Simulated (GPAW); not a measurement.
# The basis that the transmission of a Rh chain with one B atom in line needs, part 3 of 3

How well does a Rh chain with one B atom in line conduct at low bias, and how far do basis and functional move the answer?

GPAW 26.7.0; GPAW LCAO, PAW setups; Landauer transmission from Green's functions with principal layers (ASE), zero bias.

So far, transmission at the Fermi level (one spin): step 2 (GPAW, dzp, PBE, GPAW) 2.41; step 3 (basis szp(dzp), PBE, GPAW) 2.40; step 4 (basis sz(dzp), PBE, GPAW) 2.48; step 5 (revPBE) 2.40; step 8 (SCF mesh 1×1×6, PBE, GPAW) 2.41.

### Step 9. Functional LDA, potential alignment off, grid spacing 0.16: xc = "LDA", align = false and h = 0.16

The functional moves levels against the Fermi level. Without the shift, lead and junction are matched by their Fermi levels alone. The real-space grid carries density and potential; a coarse one breaks translation symmetry along the lead and scatters electrons that should pass.

File run.py:

```python
import json
import numpy as np
from ase import Atoms
from ase.transport.calculators import TransportCalculator
from gpaw import GPAW, FermiDirac
from gpaw.lcao.tools import get_lcao_hamiltonian
from scipy.linalg import eigh

# The junction with lead layers at both ends, along the third cell vector
device = Atoms(
    ['Rh', 'Rh', 'Rh', 'Rh', 'Rh', 'Rh', 'Rh', 'B', 'Rh', 'Rh', 'Rh', 'Rh', 'Rh', 'Rh', 'Rh'],
    positions=[
        [4.50000, 4.50000, 1.15000],
        [4.50000, 4.50000, 3.45000],
        [4.50000, 4.50000, 5.75000],
        [4.50000, 4.50000, 8.05000],
        [4.50000, 4.50000, 10.35000],
        [4.50000, 4.50000, 12.65000],
        [4.50000, 4.50000, 14.95000],
        [4.50000, 4.50000, 16.85340],
        [4.50000, 4.50000, 18.75680],
        [4.50000, 4.50000, 21.05680],
        [4.50000, 4.50000, 23.35680],
        [4.50000, 4.50000, 25.65680],
        [4.50000, 4.50000, 27.95680],
        [4.50000, 4.50000, 30.25680],
        [4.50000, 4.50000, 32.55680]],
    cell=[[9.0, 0.0, 0.0], [0.0, 9.0, 0.0], [0.0, 0.0, 33.7068]],
    pbc=True)

# One principal layer of the lead: the first 5 atoms of the device
lead = Atoms(
    ['Rh', 'Rh', 'Rh', 'Rh', 'Rh'],
    positions=[
        [4.50000, 4.50000, 1.15000],
        [4.50000, 4.50000, 3.45000],
        [4.50000, 4.50000, 5.75000],
        [4.50000, 4.50000, 8.05000],
        [4.50000, 4.50000, 10.35000]],
    cell=[[9.0, 0.0, 0.0], [0.0, 9.0, 0.0], [0.0, 0.0, 11.5]],
    pbc=True)

settings = dict(mode='lcao', basis='dzp', xc='LDA', h=0.16,
                occupations=FermiDirac(0.1), maxiter=250,
                mixer=dict(beta=0.1, nmaxold=8, weight=100.0),
                convergence=dict(density=0.0001))
energies = np.arange(-3, 3 + 1e-9, 0.075)
eta = 0.0001
n1, n2 = 1, 1
# k and -k transmit alike, so half of the mesh across the current serves
mesh = [(i, j) for i in range(n1) for j in range(n2) if (i, j) <= (-i % n1, -j % n2)]
weights = np.array([1 if (i, j) == (-i % n1, -j % n2) else 2 for i, j in mesh]) / (n1 * n2)


def ground_state(atoms, size, txt):
    atoms.calc = GPAW(kpts={'size': size, 'gamma': True}, symmetry={'tolerance': 1e-3}, txt=txt, **settings)
    atoms.get_potential_energy()
    return atoms.calc.get_fermi_level()


def blocks(atoms, fermi, points, nz, cells):
    """H - E_F S and S between cell 0 and the cells above it, at each point across the current."""
    kz = np.arange(nz) / nz
    calc = atoms.calc.fixed_density(kpts=[(*k, z) for k in points for z in kz], symmetry='off', txt=None)
    H, S = get_lcao_hamiltonian(calc)
    H = (H - fermi * S).reshape(len(H), len(points), nz, *S.shape[1:])
    S = S.reshape(H.shape[1:])
    phases = [np.exp(-2j * np.pi * kz * R) / nz for R in cells]
    return [(np.einsum('skzij,z->ksij', H, p), np.einsum('kzij,z->kij', S, p)) for p in phases]


def pair(a, b):
    return np.block([[a, b], [b.T.conj(), a]])


def count_channels(h, s, cells, nk=240):
    """Half the number of times that the lead's bands cross each energy, unfolded to its shortest repeat."""
    b = len(h) // cells
    bands = []
    for k in (np.arange(nk + 1) + 0.5) / nk:
        hk, sk = h[:b, :b].copy(), s[:b, :b].copy()
        for R in range(1, cells):
            phase, block = np.exp(2j * np.pi * k * R), slice(R * b, (R + 1) * b)
            hk += h[:b, block] * phase + (h[:b, block] * phase).T.conj()
            sk += s[:b, block] * phase + (s[:b, block] * phase).T.conj()
        bands.append(eigh(hk, sk, eigvals_only=True))
    below = np.array(bands)[:, :, None] < energies
    return (below[1:] != below[:-1]).sum((0, 1)) / 2


fermi_lead = ground_state(lead, (1, 1, 10), 'lead.txt')
fermi_device = ground_state(device, (1, 1, 3), 'device.txt')
T, channels, eigen, tail, misfit, shifts = [], [], [], 0.0, 0.0, []
for first in range(0, len(mesh), 493):
    points = [(i / n1, j / n2) for i, j in mesh[first:first + 493]]
    (H0k, S0k), (H1k, S1k), (H2k, _) = blocks(lead, fermi_lead, points, 5, range(3))
    [(Hk, Sk)] = blocks(device, fermi_device, points, 2, [0])
    tail = max(tail, abs(H2k).max())
    for H0, S0, H1, S1, H, S in zip(H0k, S0k, H1k, S1k, Hk, Sk):
        n = len(S0)
        # Lead and device are aligned by their Fermi levels alone
        shift = 0.0
        shifts.append(shift)
        misfit = max(misfit, abs(H[:, :n, :n] - H0 - shift * S0).max())
        Tk, Ck, Ek = [], [], []
        for s in range(len(H)):
            t = s % len(H0)  # a lead without moments serves both spins
            h1, s1 = pair(H0[t] + shift * S0, H1[t] + shift * S1), pair(S0, S1)
            leads = dict(h1=h1, s1=s1, energies=energies, eta=eta, eta1=eta, eta2=eta)
            calc = TransportCalculator(h=H[s], s=S, eigenchannels=3, **leads)
            Tk.append(calc.get_transmission())
            Ek.append(np.sort(calc.eigenchannels_ne, axis=0)[::-1])
            Ck.append(count_channels(h1, s1, 10))
        T.append(Tk)
        channels.append(Ck)
        eigen.append(Ek)
T, channels = np.array(T), np.array(channels)
mean, open_channels = np.einsum('kse,k->se', T, weights), np.einsum('kse,k->se', channels, weights)

print(f'basis functions: device {len(S)}, principal layer {n}')
print(f'Fermi level: lead {fermi_lead:.4f} eV, device {fermi_device:.4f} eV; lead shifted by {np.mean(shifts):.4f} eV')
print(f'largest coupling past the next layer {tail:.2e} eV, largest misfit of the first layer {misfit:.3f} eV')
print('  E-E_F (eV)   ' + 'T (one spin)  channels')
for e, t, c in zip(energies, mean.T, open_channels.T):
    print(f'{e:10.3f}  ', *[f'{x:11.4e}' for x in t], *[f'{x:9.4f}' for x in c])

kT = 8.617333e-5 * 200
fine = np.linspace(energies[0], energies[-1], 4001)
both = np.exp(np.interp(fine, energies, np.log(np.maximum(mean.sum(0) * 2 / len(mean), 1e-30))))
fermi = lambda mu: 1 / (1 + np.exp(np.clip((fine - mu) / kT, -200, 200)))
slope = fermi(0) * (1 - fermi(0)) / kT
G = np.trapezoid(both * slope, fine) / 2
seebeck = -np.trapezoid(both * slope * fine, fine) / (2 * G * 200) * 1e6
print(f'conductance at 200 K: {G:.5g} G0 a cell; thermopower {seebeck:.4g} uV/K')
bias = [0.1, 0.2, 0.5, 1.0, 1.5, 2.0]
current = [38.74 * np.trapezoid(both * (fermi(V / 2) - fermi(-V / 2)), fine) for V in bias]
for V, I in zip(bias, current):
    print(f'current from the zero-bias T(E) at {V} V: {I:.5g} uA')
zero = abs(energies).argmin()
json.dump(dict(energies=energies.tolist(), T=mean.tolist(), channels=open_channels.tolist(), G=G, seebeck=seebeck,
               bias=bias, current=current, tail=tail, misfit=misfit, shift=np.mean(shifts), n_device=len(S), n_lead=n,
               fermi=[fermi_lead, fermi_device], energy=device.get_potential_energy(),
               moments=device.get_magnetic_moments().tolist(), mesh=mesh, weights=weights.tolist(),
               T_k=T[:, :, zero].tolist(), eigen=np.array(eigen[0]).tolist()), open('result.json', 'w'))
```

Command:

```console
> OMP_NUM_THREADS=1 OPENBLAS_NUM_THREADS=1 python run.py
```

Log:

```text
basis functions: device 391, principal layer 135
Fermi level: lead -4.0647 eV, device -4.0818 eV; lead shifted by 0.0000 eV
largest coupling past the next layer 2.18e-04 eV, largest misfit of the first layer 0.131 eV
  E-E_F (eV)   T (one spin)  channels
    -3.000    1.5653e+00    3.0000
    -2.925    1.6782e+00    3.0000
    -2.850    1.7497e+00    3.0000
    -2.775    1.7837e+00    3.0000
    -2.700    1.7936e+00    3.0000
    -2.625    1.7931e+00    3.0000
    -2.550    1.7891e+00    3.0000
    -2.475    1.7983e+00    3.0000
    -2.400    1.8085e+00    3.0000
    -2.325    1.8257e+00    3.0000
    -2.250    1.8483e+00    3.0000
    -2.175    1.8748e+00    3.0000
    -2.100    1.9040e+00    3.0000
    -2.025    1.9349e+00    3.0000
    -1.950    1.9671e+00    3.0000
    -1.875    2.0002e+00    3.0000
[...]
2.475    7.8046e-01    1.0000
     2.550    7.6524e-01    1.0000
     2.625    7.5089e-01    1.0000
     2.700    7.3734e-01    1.0000
     2.775    7.2453e-01    1.0000
     2.850    7.1238e-01    1.0000
     2.925    7.0082e-01    1.0000
     3.000    8.7036e-01    3.0000
conductance at 200 K: 2.4229 G0 a cell; thermopower 1.576 uV/K
current from the zero-bias T(E) at 0.1 V: 18.791 uA
current from the zero-bias T(E) at 0.2 V: 37.611 uA
current from the zero-bias T(E) at 0.5 V: 93.047 uA
current from the zero-bias T(E) at 1.0 V: 179.71 uA
current from the zero-bias T(E) at 1.5 V: 257.41 uA
current from the zero-bias T(E) at 2.0 V: 324.25 uA
```

The job ended after 3.4 min (1 thread of AMD EPYC 9R45, shared host; peak memory 2.6 GiB).

This step gave:

```
conductance                                    : 2.423 G₀
largest coupling past the next principal layer : 2.18e-4 eV
largest misfit of the first principal layer    : 0.1313 eV
shift that aligns the lead                     : 0 eV
transmission at the Fermi level (one spin)     : 2.416
```

One spin. The transmission, zone mean by energy, zero at the Fermi level:

| energy (eV) | transmission, zone mean |
| --- | --- |
| -3.0000 | 1.57 |
| -2.7750 | 1.78 |
| -2.4750 | 1.80 |
| -2.2500 | 1.85 |
| -2.0250 | 1.93 |
| -1.7250 | 2.07 |
| -1.5000 | 2.16 |
| -1.2750 | 2.22 |
| -0.9750 | 2.26 |
| -0.7500 | 2.26 |
| -0.5250 | 2.33 |
| -0.2250 | 2.45 |
| -0.0750 | 2.50 |
| 0.0000 | 2.42 |
| 0.2250 | 2.25 |
| 0.5250 | 1.88 |
| 0.7500 | 1.50 |
| 0.9750 | 1.01 |
| 1.2750 | 0.963 |
| 1.5000 | 0.999 |
| 1.7250 | 0.969 |
| 2.0250 | 0.891 |
| 2.2500 | 0.832 |
| 2.4750 | 0.780 |
| 2.7750 | 0.725 |
| 3.0000 | 0.870 |

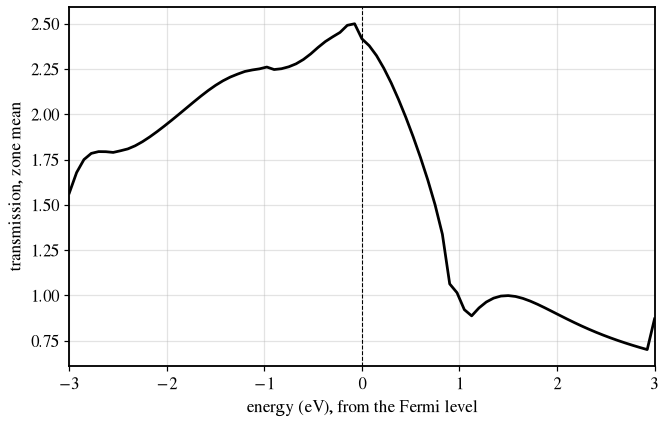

Transmission, zone mean, plotted against energy.

Crossings of the lead's bands, unfolded to its shortest repeat. The open channels, zone mean by energy, zero at the Fermi level:

| energy (eV) | open channels, zone mean |
| --- | --- |
| -3.0000 | 3 |
| -2.7750 | 3 |
| -2.4750 | 3 |
| -2.2500 | 3 |
| -2.0250 | 3 |
| -1.7250 | 3 |
| -1.5000 | 3 |
| -1.2750 | 3 |
| -0.9750 | 6 |
| -0.7500 | 6 |
| -0.5250 | 6 |
| -0.2250 | 6 |
| 0.0000 | 4 |
| 0.2250 | 4 |
| 0.5250 | 4 |
| 0.7500 | 4 |
| 0.9750 | 3 |
| 1.2750 | 1 |
| 1.5000 | 1 |
| 1.7250 | 1 |
| 2.0250 | 1 |
| 2.2500 | 1 |
| 2.4750 | 1 |
| 2.7750 | 1 |
| 3.0000 | 3 |

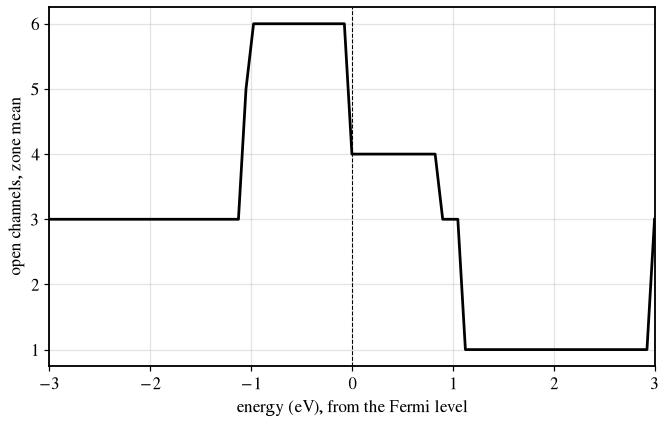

Open channels, zone mean against energy.

Not self-consistent under bias; the bias window is split evenly. Table of current through one cell, from the zero-bias transmission by bias:

| bias (V) | current through one cell, from the zero-bias transmission (μA) |
| --- | --- |
| 0.100 | 18.8 |
| 0.200 | 37.6 |
| 0.500 | 93.0 |
| 1.000 | 180 |
| 1.500 | 257 |
| 2.000 | 324 |

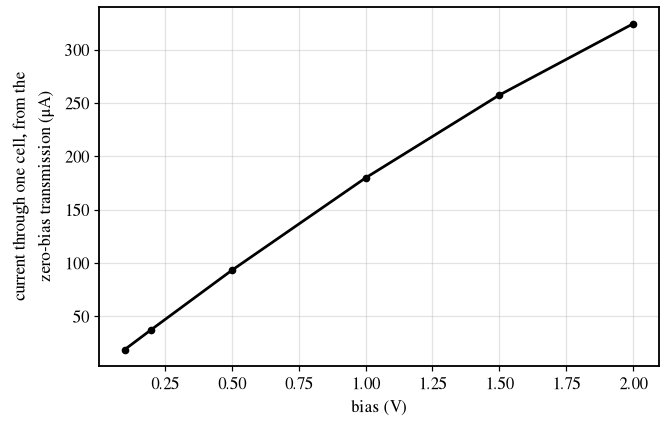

Current through one cell, from the zero-bias transmission against bias.

Table of transmission of the three most open eigenchannels by energy, zero at the Fermi level:

| energy (eV) | channel 1 | channel 2 | channel 3 |
| --- | --- | --- | --- |
| -3.000 | 0.825 | 0.370 | 0.370 |
| -2.475 | 0.845 | 0.477 | 0.477 |
| -2.025 | 0.862 | 0.536 | 0.536 |
| -1.500 | 0.911 | 0.624 | 0.624 |
| -0.975 | 0.998 | 0.625 | 0.625 |
| -0.525 | 0.998 | 0.664 | 0.664 |
| 0.000 | 0.997 | 0.709 | 0.709 |
| 0.525 | 0.968 | 0.453 | 0.453 |
| 0.975 | 0.768 | 0.123 | 0.123 |
| 1.500 | 0.999 | 1.9e-6 | 3.6e-11 |
| 2.025 | 0.891 | 2.0e-6 | 3.5e-11 |
| 2.475 | 0.780 | 2.0e-6 | 3.8e-10 |
| 3.000 | 0.690 | 0.0903 | 0.0903 |

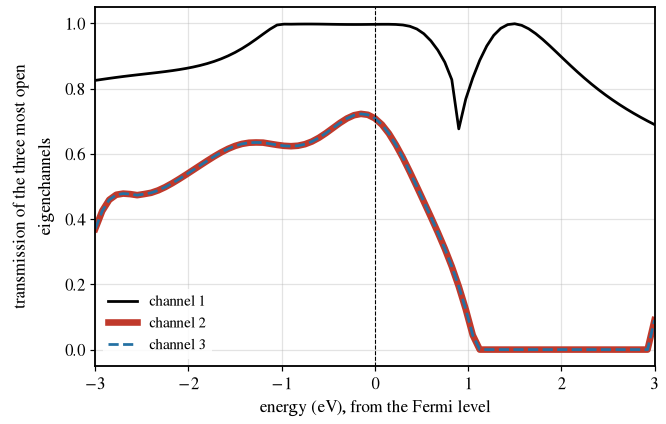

Transmission of the three most open eigenchannels, plotted against energy.

The conductance, 2.42 G₀, lies 0.2 % above that of the dzp run.

### Step 10. What came out

| Property | Result |
| --- | --- |
| conductance | 2.42 G₀ |
| transmission at the Fermi level, mean of the spins | 2.41 |

In the dzp basis the junction conducts 2.42 G₀ at 200 K, with T = 2.41 a spin at the Fermi level; the sz basis reaches that conductance within 10 %. At the Fermi level the three most open eigenchannels pass 1.00, 0.71 and 0.71. Measured against the first run (dzp), the nearest curve is that of szp (r.m.s. 0.025) and the farthest that of sz (0.056). Over the compared runs wall time goes from 57 s (sz) to 114 s (dzp), on a shared host. The geometry was built from estimated bond lengths and not relaxed, so the numbers describe this model structure. The run had no spin polarisation, so a magnetic state, which chains and small molecules with open shells often have, wasn't tested. An evenly spaced straight chain is an idealisation: free chains tend to dimerise, zigzag or, where a band edge lies near the Fermi level, turn magnetic. The currents use the zero-bias T(E) throughout, which holds only while the bias is small against the distance to the nearest feature. The thermopower isn't quoted: it samples T(E) farther from the Fermi level than the conductance does, and the energy grid wasn't tested for it.

[Logs are printed without paths, hosts, clocks, repeated set-up lines and the standing remarks that a program may print on its own settings, such as how far it seeks lower states.]

[Hosts, paths, dates, database ids (printed as entryN), source tags and the programs' standing remarks are cut or masked in the printed files.]
